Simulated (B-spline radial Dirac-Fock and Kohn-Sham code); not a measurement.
Cm³⁺ ([Rn] 5f7), inside a Watson sphere of charge −3 and radius 2.2 Å that stands in for a crystal. The calculation used Dirac–Fock ΔSCF energies in intermediate coupling of the two holes, Coulomb rates, valence shells as spectators (a radial B-spline solver). The Auger rates hold no Breit term, so K-L1L2 is up to 30 % low in heavy atoms.

Before looking at the plot, say what to expect. Its caption: The Auger multiplet of a K hole with both final holes in L123, lines labelled by the leading pair of holes and J, broadened by 90 eV full width. Kinetic energies count from the vacuum level; very weak lines are left out. Lines are named by their largest jj component, which in light atoms can differ from the customary names.

The strongest line is K-L2L3 J=2 at 85.221 keV (29 % of the multiplet), followed by K-L1L2 J=1 at 79.679 keV (24 %), K-L1L1 J=0 at 78.799 keV (17 %), K-L1L3 J=1 at 84.349 keV (10 %). The lines shown span 78.80 keV to 89.96 keV.

The computed plot:

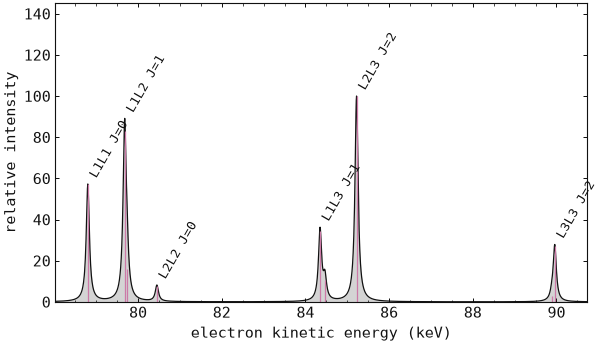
